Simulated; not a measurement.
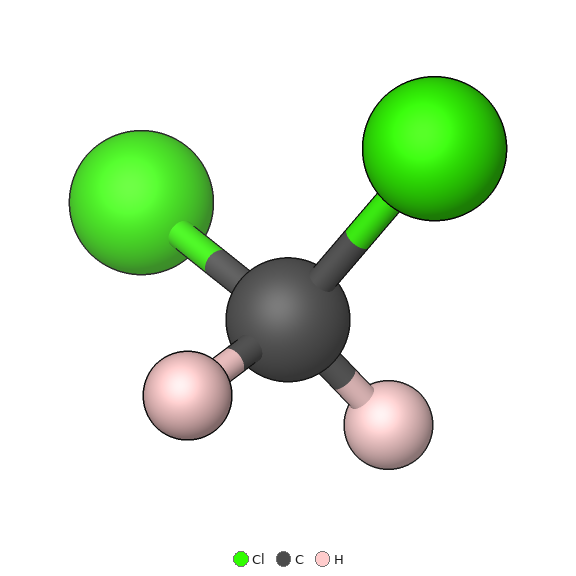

The picture shows the input geometry.

The calculation was set up as follows.

```yaml
crystal:
  periodic: [false, false, false]
  atoms:
    - {symbol: Cl, position_ang: [1.640767, -0.353165, 0.256772]}
    - {symbol: C, position_ang: [-0.091128, -0.097422, 0.054602]}
    - {symbol: Cl, position_ang: [-0.464345, 1.269886, -0.992734]}
    - {symbol: H, position_ang: [-0.515057, -0.991443, -0.392473]}
    - {symbol: H, position_ang: [-0.520438, 0.098543, 1.032434]}
basis:
  gaussian: {orbitals: "6-31G*"}
magnetization: {spin_polarized: true, initial_magnetization: 0}
hamiltonian: {xc: {name: r2SCAN}}
correlation: {method: rpa}
md: {timestep: 0.5 fs, n_steps: 50, ensemble: nve, temperature: 1500, initial_velocities: maxwell_boltzmann, seed: 61}
```

Command:

```sh
dft run in.yaml --threads 4 --pin off --events-out ev --progress --plain --max-ram 10444MiB
```

Result:

```
Error: forces are implemented only for Hartree–Fock and Kohn–Sham states of molecules, for MP2, coupled cluster and FCI on these and for active spaces without a correction or with SC-NEVPT2: ask for no forces
```

The input was rejected before any iteration.

Time and hardware: the calculation behind this (5 atoms in its input) lasted 0.05 s of wall time on 4 threads of Arm Neoverse N1. The host was shared with other jobs. The program was a development build.
